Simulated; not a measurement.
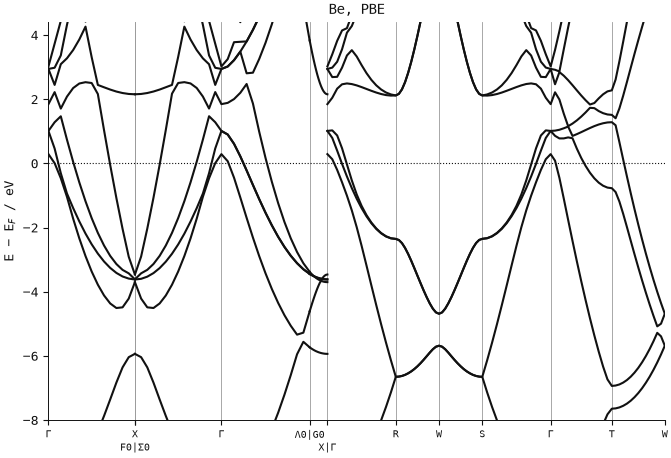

Band structure. Energies are counted from the Fermi level.

System: Be, space group Ibam, 4 atoms in the cell.

```
Be
1.0
    -2.19410    2.19477    1.79052
     2.19410   -2.19477    1.79052
     2.19410    2.19477   -1.79052
Be
4
Direct
  0.65950 0.15960 0.81910
  0.15950 0.34040 0.49989
  0.84050 0.65960 0.50011
  0.34050 0.84040 0.18090
```

DFT PBE, scalar-relativistic, plane waves, PAW, no spin polarisation, 16×16×16 k mesh, 420 eV cutoff.

**Is there a gap at the Fermi level?**

A metal: 4 bands cross the Fermi level along this path.

**On which lines of the path do bands cross the Fermi level?**

Bands cross the Fermi level on Γ–X, Σ0–Γ, Γ–Λ0, Γ–R, S–Γ, Γ–T and T–W, and not on X–F0, G0–X, R–W and W–S.

The structure is an invented one, so it need not be a known or stable phase.

Time and hardware: the PBE single point behind this (4 atoms in its input) took 3 min on one thread of Intel Xeon 6975P-C (Granite Rapids), with a peak memory of 0.65 GiB. The host was shared, and the program was a development build.
